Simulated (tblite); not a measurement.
# Run report: C2H6O2SSe, molecular dynamics

C2H6O2SSe, SMILES O=[Se]=O.CSC, computed with GFN2-xTB Langevin dynamics, gas phase (tblite 0.8.0).

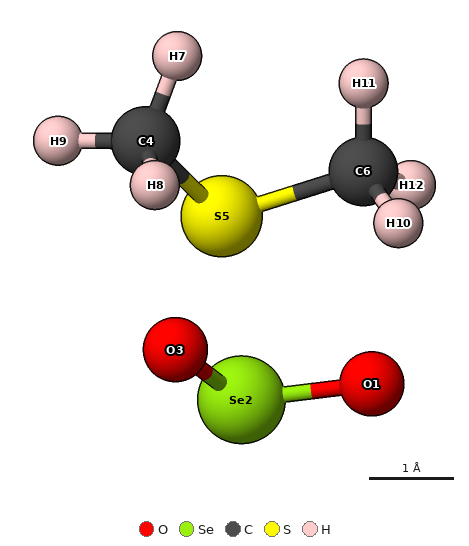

Fig. 1: The input geometry (ball-and-stick view, seen at a tilt; atoms are numbered from 1 in the order of the input). Bond lengths as drawn: C–H 1.08 to 1.10 Å, C–S 1.80 Å and O–Se 1.59 Å.

### Input
```
{"job": {"kind": "md", "xc": "GFN2-xTB", "basis": "xTB", "temperature": 300.0, "steps": 2000}, "charge": 0, "multiplicity": 1, "parts": [{"atoms": "0-2", "charge": 0, "multiplicity": 1}, {"atoms": "3-11", "charge": 0, "multiplicity": 1}]}
O     -0.734678     1.277370    -0.272129
Se    -1.762920     0.500476     0.663761
O     -1.429347     0.893796     2.171371
C     -3.517458     2.913566     2.075882
S     -3.710517     2.285075     0.395866
C     -2.674794     3.434417    -0.531995
H     -3.571261     3.996244     2.062984
H     -2.560114     2.566243     2.477843
H     -4.329631     2.501701     2.666818
H     -1.633174     3.101038    -0.472890
H     -2.793167     4.434537    -0.130443
H     -3.006352     3.399209    -1.564987
```

The first line tells a small driver script what to run in tblite; the rest is the geometry in Å.

Run on 1 CPU thread, shared host.

Command:
```bash
OMP_NUM_THREADS=1 python <driver script> task.json out
```

### What the program printed
```
t/fs     T/K      E/eV
    0.0   222.1   -594.82479
   75.0   228.7   -594.65066
  150.0   251.2   -594.42535
  225.0   277.1   -594.55207
  300.0   249.2   -594.57495
  375.0   289.4   -594.58292
  450.0   329.1   -594.43184
  525.0   385.0   -594.43134
  600.0   310.0   -594.28227
  675.0   308.8   -594.42135
  750.0   286.2   -594.19516
  825.0   238.4   -594.27744
  900.0   362.9   -594.35145
  975.0   271.4   -594.35857
```

### Trajectory as extended XYZ (Å, eV, eV/Å), 14 frames, from step=0 to step=1950
```
12
Properties=species:S:1:pos:R:3:forces:R:3 step=0 time_fs=0.0 energy=-594.82479 temperature=222.1
O     1.9089   -1.3313   -1.0673    0.0000  -0.0050   0.0060
Se    0.8807   -2.1082   -0.1314    0.0040   0.0130   0.0000
O     1.2143   -1.7148    1.3762   -0.0020  -0.0060  -0.0060
C    -0.8738    0.3049    1.2807    0.0030   0.0050  -0.0040
S    -1.0669   -0.3236   -0.3993   -0.0020  -0.0050   0.0050
C    -0.0312    0.8258   -1.3272    0.0000  -0.0030  -0.0010
H    -0.9276    1.3876    1.2678   -0.0020  -0.0010   0.0040
H     0.0835   -0.0424    1.6827   -0.0010  -0.0030  -0.0040
H    -1.6860   -0.1069    1.8716    0.0030   0.0060  -0.0030
H     1.0104    0.4924   -1.2681   -0.0050   0.0040   0.0040
H    -0.1495    1.8259   -0.9256    0.0000  -0.0120  -0.0030
H    -0.3627    0.7906   -2.3602    0.0010   0.0070   0.0010
12
Properties=species:S:1:pos:R:3:forces:R:3 step=150 time_fs=75.0 energy=-594.65066 temperature=228.7
O     1.9163   -1.4063   -1.0675    1.2460   0.9070  -1.4910
Se    0.8816   -2.0704   -0.1387   -1.1930  -1.0860   0.9920
O     1.2653   -1.6409    1.3390   -0.1530   0.1200   0.3960
C    -0.9410    0.3338    1.1708    0.0130  -0.1840  -0.0630
S    -1.0691   -0.3092   -0.5483   -0.2360  -0.1620   1.0910
C     0.0214    0.8604   -1.3346    0.4620  -0.4950  -0.3870
H    -1.0930    1.4070    1.1222   -0.0590  -0.0680   0.0950
H     0.0392    0.0818    1.5838    0.1560   0.0550  -0.2260
H    -1.6594   -0.1351    1.8413   -0.2070   0.0210  -0.4130
H     0.9341    0.3282   -1.6468   -0.0200   0.2130   0.2210
H     0.2193    1.6539   -0.6557    0.3740   0.4980   0.4480
H    -0.4595    1.2562   -2.1990   -0.3830   0.1800  -0.6640
12
Properties=species:S:1:pos:R:3:forces:R:3 step=300 time_fs=150.0 energy=-594.42535 temperature=251.2
O     2.1109   -1.5021   -0.9887    0.3190   0.2010  -0.5230
Se    0.9364   -2.1376   -0.1641   -0.5750   0.4990   0.3980
O     1.0335   -1.5233    1.2982    0.0330  -0.2130   0.3790
C    -1.3029    0.4071    1.0221   -0.1660   0.5920   0.7180
S    -1.0871   -0.3041   -0.6003    0.2350   0.1490  -0.9430
C    -0.1534    0.9655   -1.5584    0.4340  -1.0840  -1.4040
H    -1.3982    1.5121    0.9607    0.5410  -0.7210  -0.0190
H    -0.4692    0.0438    1.6636   -0.4860   0.4090  -0.2820
H    -2.2807    0.0774    1.4037    0.4800  -0.2570  -0.0860
H     0.9590    0.9889   -1.3960   -1.1950  -0.0860   0.2990
H    -0.6488    1.9217   -1.4985    0.1270   0.1190   0.3660
H    -0.3068    0.5976   -2.6216    0.2540   0.3930   1.0960
12
Properties=species:S:1:pos:R:3:forces:R:3 step=450 time_fs=225.0 energy=-594.55207 temperature=277.1
O     1.9502   -1.5427   -0.9425   -0.1140  -0.0520   0.3810
Se    0.8264   -2.0452    0.0794   -0.0670  -0.6330  -0.6460
O     1.0036   -1.3337    1.4817    0.0600   0.3780   0.1760
C    -1.4353    0.3077    0.7857   -0.2890   0.0850  -0.6770
S    -1.0929   -0.4520   -0.8757    0.3220   0.8250   1.0120
C     0.2418    0.6797   -1.3335    0.5810   0.3790  -0.9130
H    -1.3172    1.3959    0.6723    0.0400  -0.5690   0.1390
H    -0.6777   -0.1552    1.4143   -0.0700   0.3190   0.3970
H    -2.4572    0.1050    1.1310    0.4630  -0.1970  -0.2540
H     0.6571    1.3255   -0.5547   -0.7380  -0.1590   0.1610
H    -0.0890    1.2836   -2.1969    0.1460  -0.3100   0.4740
H     1.1230    0.0810   -1.6221   -0.3340  -0.0650  -0.2490
12
Properties=species:S:1:pos:R:3:forces:R:3 step=600 time_fs=300.0 energy=-594.57495 temperature=249.2
O     2.0970   -1.5778   -0.6111   -0.8810  -0.2230   0.2930
Se    0.7283   -1.9922    0.1430    1.2910   0.4020   0.2600
O     0.7362   -1.2065    1.5472   -0.0670  -0.3330  -0.4110
C    -1.4873    0.2588    0.6024    0.1800  -0.5260  -0.3170
S    -0.8735   -0.3571   -0.9967   -0.6250  -0.1100   0.0140
C     0.3137    0.9088   -1.4105   -0.6100   0.9450  -1.2780
H    -2.2446    0.9921    0.3825    0.1840   0.5440   0.1390
H    -0.5797    0.5558    1.1330   -0.4990   0.2430   0.2130
H    -1.9812   -0.5607    1.1211    0.1910  -0.0630  -0.0020
H    -0.0710    1.9123   -1.2139   -0.1360  -0.2260   0.3850
H     0.3825    0.8808   -2.5116    0.3620  -0.2640   0.4260
H     1.2612    0.7776   -0.9370    0.6100  -0.3880   0.2790
12
Properties=species:S:1:pos:R:3:forces:R:3 step=750 time_fs=375.0 energy=-594.58292 temperature=289.4
O     2.3218   -1.5208   -0.2475   -0.5740   0.1260   0.0060
Se    0.8526   -1.9666    0.1839    0.0880   0.2590   0.7130
O     0.5376   -1.3197    1.6306    0.0990  -0.2200  -0.7430
C    -1.7395    0.3805    0.3371    0.1700  -1.2800   0.4190
S    -0.8688   -0.2890   -1.0798    0.1830  -0.4590  -0.1400
C     0.3990    0.9274   -1.2699    1.1890   0.5180  -0.8690
H    -1.9129    1.4181    0.2134    0.0680   0.7760   0.0900
H    -1.2555    0.0639    1.2691    0.3060   0.4530  -0.1690
H    -2.6584   -0.1630    0.3074   -0.8880  -0.1380   0.0680
H    -0.0162    1.9148   -1.1913   -0.3510   0.3880  -0.0070
H     0.8121    0.8186   -2.2963   -0.1440  -0.0230   0.6710
H     1.2166    0.8640   -0.5419   -0.1460  -0.4010  -0.0390
12
Properties=species:S:1:pos:R:3:forces:R:3 step=900 time_fs=450.0 energy=-594.43184 temperature=329.1
O     2.1238   -1.3130   -0.4036    0.4650  -0.1980   0.2070
Se    0.8419   -1.9713    0.2410   -0.8060   0.7340   0.8880
O     0.5355   -1.2648    1.6821    0.3290  -0.5010  -1.2080
C    -1.7671    0.4048    0.2500   -0.2740  -0.6900  -0.3750
S    -0.7088   -0.2362   -1.1816   -0.5060   1.0060   1.2520
C     0.6929    0.9137   -1.0970    1.3960  -1.5820   0.7470
H    -1.6981    1.4815    0.3804    0.1990  -0.1760  -0.3490
H    -1.5159   -0.0920    1.1951    0.3790   0.0370  -0.3810
H    -2.8020    0.1182    0.0061    0.4540   0.1930  -0.0470
H     0.5930    1.8948   -1.5079   -0.5000   0.1860  -0.2840
H     1.5143    0.3296   -1.6061   -0.7050   0.8230   0.2060
H     1.0310    0.9489   -0.0321   -0.4320   0.1680  -0.6580
12
Properties=species:S:1:pos:R:3:forces:R:3 step=1050 time_fs=525.0 energy=-594.43134 temperature=385.0
O     2.0303   -1.8410   -0.5028    1.0240   0.3260  -0.5320
Se    0.6425   -1.8689    0.2026   -0.7220  -0.8900   1.6340
O     0.6797   -0.9261    1.5127    0.1820  -0.1300  -0.3980
C    -1.6806    0.2632    0.2099   -1.2230   1.7850   1.4360
S    -0.6599   -0.2863   -1.1129   -1.0450  -0.0050  -1.4110
C     0.6459    0.9156   -1.2629    0.8440  -0.2610   0.4480
H    -2.1819    1.2381   -0.0411    0.4250  -0.8690  -0.1670
H    -1.1115    0.4897    1.1283    0.1460  -0.4550  -0.3360
H    -2.4852   -0.4393    0.4775    0.5470   0.0170  -0.4050
H     0.3789    1.9535   -1.1016   -0.3180  -0.1390  -0.2050
H     1.0480    0.7089   -2.2568    0.0650   0.3850   0.1590
H     1.3890    0.6219   -0.5006    0.0770   0.2370  -0.2240
12
Properties=species:S:1:pos:R:3:forces:R:3 step=1200 time_fs=600.0 energy=-594.28227 temperature=310.0
O     2.0065   -2.1364   -0.5954   -0.3100   0.0780   0.1360
Se    0.6512   -2.0799    0.2333    0.1430   1.3740   0.3370
O     0.8084   -0.9047    1.3582   -0.1210  -1.0210  -0.7930
C    -1.7102    0.2720    0.1218   -0.6770   1.4850   0.3120
S    -0.8066   -0.2549   -1.3608   -0.0840  -0.0370   0.8970
C     0.5895    0.9402   -1.3237   -0.4870  -1.4690   2.9530
H    -1.8273    1.3829    0.0414   -0.3110  -0.8500  -0.2560
H    -1.1234    0.1791    1.0298    0.3170  -0.6190  -0.0290
H    -2.7041   -0.2047    0.2589    0.8580   0.2040  -0.4330
H     0.5490    1.7091   -0.5312   -0.3480  -0.4830  -0.6570
H     0.7223    1.2563   -2.2714    0.1870   1.4610  -2.8190
H     1.4001    0.2662   -1.1088    0.8330  -0.1230   0.3520
12
Properties=species:S:1:pos:R:3:forces:R:3 step=1350 time_fs=675.0 energy=-594.42135 temperature=308.8
O     2.0488   -2.0699   -0.7794   -0.6540   0.0390   0.1580
Se    0.7351   -2.0806    0.1404    0.9400   0.4080   0.4050
O     1.0830   -1.1804    1.4295   -0.3810  -0.2800  -0.5520
C    -1.8670    0.3864    0.0688    0.0490   0.9760  -0.7230
S    -0.6920   -0.3132   -1.1939   -1.3050  -0.4330   0.6420
C     0.5932    0.9123   -1.3496    0.2380  -0.1450  -0.4560
H    -2.3040    1.2605   -0.4444   -0.0460  -0.4470   0.1800
H    -1.3766    0.7769    0.9490    0.4480  -0.3210   0.1210
H    -2.6498   -0.3054    0.3573    0.2430  -0.1970  -0.2760
H     0.8456    1.3339   -0.3876   -0.1210   0.2810   0.1350
H     0.2585    1.6621   -2.1117    0.7190  -0.7110   0.7130
H     1.4345    0.2418   -1.6263   -0.1310   0.8310  -0.3450
12
Properties=species:S:1:pos:R:3:forces:R:3 step=1500 time_fs=750.0 energy=-594.19516 temperature=286.2
O     2.2644   -1.7287   -0.8691   -0.4900  -0.3070   0.3780
Se    1.0145   -1.9506    0.1134    0.3890   1.1110   0.0190
O     1.1554   -0.8138    1.2612   -0.0260  -0.8350  -0.2600
C    -1.3583    0.4631    0.3230    0.2930   1.0880   0.6490
S    -0.6056   -0.2185   -1.1790   -0.4880  -0.1890   0.5580
C     0.8331    0.8556   -1.3221    0.4030  -0.0440  -0.2950
H    -1.6429    1.5031    0.0609    0.4710  -0.4750   0.3350
H    -0.6386    0.4048    1.1807   -0.2560   0.2250  -0.8980
H    -2.2664    0.0094    0.6838   -0.1960  -0.6570  -0.4530
H     1.5804    0.3809   -0.6531   -0.2710   1.0520   0.2730
H     0.5950    1.9910   -1.1243    0.6270  -2.4470  -0.7380
H     1.2362    0.4704   -2.3007   -0.4560   1.4780   0.4330
12
Properties=species:S:1:pos:R:3:forces:R:3 step=1650 time_fs=825.0 energy=-594.27744 temperature=238.4
O     2.3065   -1.8110   -0.9925    0.0920   0.1010  -0.6380
Se    1.1276   -1.8300    0.0571    0.1130  -0.9290   0.3210
O     1.5748   -0.8678    1.2240   -0.0570   0.5180   0.6180
C    -1.0700    0.4091    0.5938   -0.4650   2.4060   0.5140
S    -0.5420   -0.2279   -0.9695   -0.8870   0.4940  -0.6420
C     0.7363    0.9640   -1.5513   -0.5140  -1.4560   0.2070
H    -1.6778    1.3682    0.5794    0.9170  -0.7560  -0.6890
H    -0.1846    0.5956    1.1910    0.1390  -0.1770   0.2830
H    -1.7471   -0.2386    1.0706   -0.4270  -1.3110   0.5030
H     1.5052    0.1813   -1.5984    0.9120   0.9440  -0.1600
H     0.9119    1.7856   -0.8470   -0.1010  -0.4390  -0.5640
H     0.4005    1.1754   -2.5636    0.2770   0.6050   0.2450
12
Properties=species:S:1:pos:R:3:forces:R:3 step=1800 time_fs=900.0 energy=-594.35145 temperature=362.9
O     2.2871   -1.5434   -1.3110   -0.4560  -0.2840   0.6330
Se    1.3689   -1.7281    0.0103    0.3620  -1.4740  -2.0460
O     1.8717   -0.7042    1.0502    0.5570   1.3140   1.4230
C    -0.7266    0.5318    0.7165   -0.0130   2.7390  -0.9700
S    -0.5596   -0.3105   -0.8734   -0.4660   0.5330   0.2830
C     0.6509    0.7839   -1.7407   -0.7100  -0.1430   1.3600
H    -0.9187    1.6334    0.5287   -0.3320  -1.1160  -0.1500
H     0.2259    0.5954    1.1714    1.2430  -0.5430   0.6280
H    -1.4408    0.1934    1.4173   -0.7590  -0.7690   0.1320
H     0.9467    0.0604   -2.4841    0.4710   0.5600  -0.5700
H     1.4528    0.9886   -1.0000   -0.3040  -0.0750  -0.6620
H     0.1383    1.7091   -2.0595    0.4060  -0.7420  -0.0610
12
Properties=species:S:1:pos:R:3:forces:R:3 step=1950 time_fs=975.0 energy=-594.35857 temperature=271.4
O     2.4400   -1.5326   -1.3767   -0.1190  -0.0710  -0.1290
Se    1.5496   -1.6874   -0.0734   -0.3270   0.1290  -0.2250
O     1.9405   -0.4815    0.8789    0.1380   0.2110   0.4240
C    -0.7128    0.8829    0.6407    3.4900   0.5750  -1.3050
S    -0.6741   -0.2322   -0.8285   -0.5670   0.2530   0.3780
C     0.3786    0.6902   -2.0229    0.8520  -1.3260   2.1710
H    -0.7728    1.9248    0.3128   -0.6000  -0.3520  -0.0070
H     0.3951    0.8096    0.9617   -1.3160  -0.0720   0.1190
H    -1.3428    0.6189    1.4352   -0.8490  -0.4810   0.4270
H     0.4086   -0.0105   -2.8250   -0.1410   0.1780  -0.9670
H     1.3750    0.6119   -1.5242   -0.3520   0.6010  -0.5260
H     0.0384    1.6872   -2.1609   -0.2100   0.3560  -0.3590
```

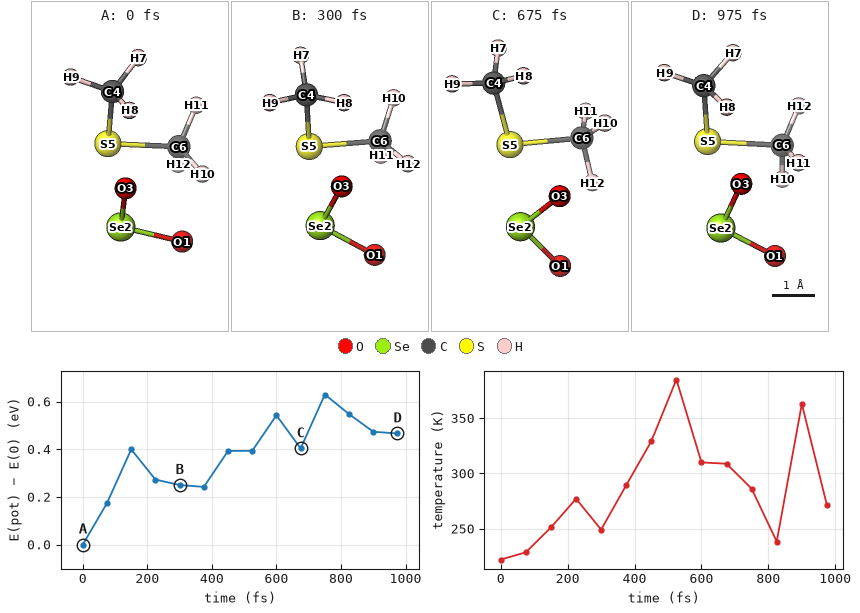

Fig. 2: Frames of the molecular dynamics (ball-and-stick, seen at a tilt) above the curves, on which the letters mark them. The trajectory kept here has 14 frames over 975 fs. The temperature starts at 222 K, ranges from 222 to 385 K and averages 309 K over the second half. The potential energy ends 0.466 eV above its first value. After an unweighted best fit of the last frame on the first, the root-mean-square displacement is 0.82 Å, and H11 has moved furthest (1.72 Å).

### Summary

- outcome: finished
- mean temperature over the second half: 309 K
- trajectory: 14 frames kept, 975 fs
- wall time: 12 s
- peak memory: 0.26 GiB

Hardware used: one thread of Arm Neoverse V1. The machine was shared with other jobs.
